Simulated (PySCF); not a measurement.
The calculation's input:

```
{"job": {"kind": "epr", "basis": "pcH-1"}, "charge": 0, "multiplicity": 2}
C      2.348448    -0.230766    -0.111559
C      0.966020    -0.701757    -0.001183
F      0.559633    -1.617153    -0.886119
C     -0.042682     0.012163     0.751868
C     -0.355408     1.141349    -0.301850
O      0.437486     2.003768    -0.618751
C     -1.686985     0.858126    -0.766166
C     -2.267822    -0.177955    -0.110157
C     -1.372203    -0.757845     0.874066
O     -1.565479    -1.670098     1.641081
H      2.844146    -0.205287     0.858076
H      2.918592    -0.840086    -0.806978
H      2.307845     0.810965    -0.475442
H      0.337542     0.424091     1.684711
H     -2.166310     1.496935    -1.488188
H     -3.270422    -0.537506    -0.254820
```

Command:

```sh
OMP_NUM_THREADS=1 python probes_run.py task.json out
```

Geometry: GFN2-xTB.

All numbers below come from UKS B3LYP, pcH-1 on C F H O, non-relativistic, mean-field spin-orbit, GIAO (PySCF).

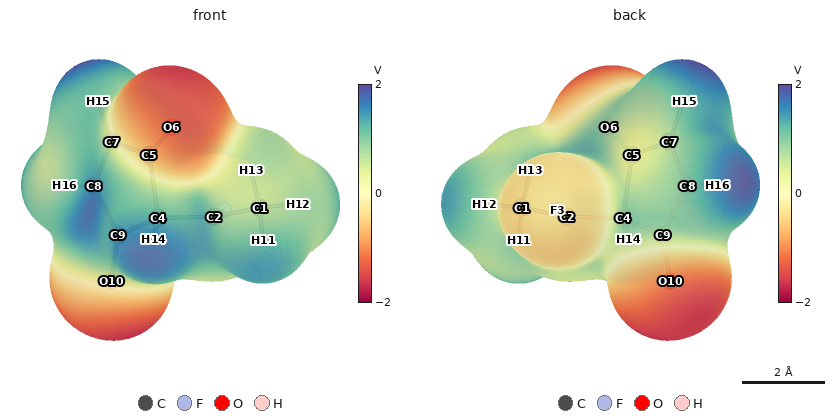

C7H6FO2 (SMILES C[C](F)C1C(=O)C=CC1=O) (doublet). The molecular electrostatic potential painted on the density surface at 0.004 e/bohr³, seen from the front and from behind; red is negative and blue positive.

> Which sites attract a positive test charge, and which a negative one?

A positive charge is drawn to the negative regions and a negative charge to the positive ones. The most negative region (about −1.6 V) lies over O6 and O10, the most positive (about +1.9 V) over H15 and H16.

Run time: the PySCF run behind this (16 atoms in its input) took 1.7 min (wall time) on one thread of Arm Neoverse V2, with a peak memory of 1.1 GiB. The host was shared, so the time is rough.
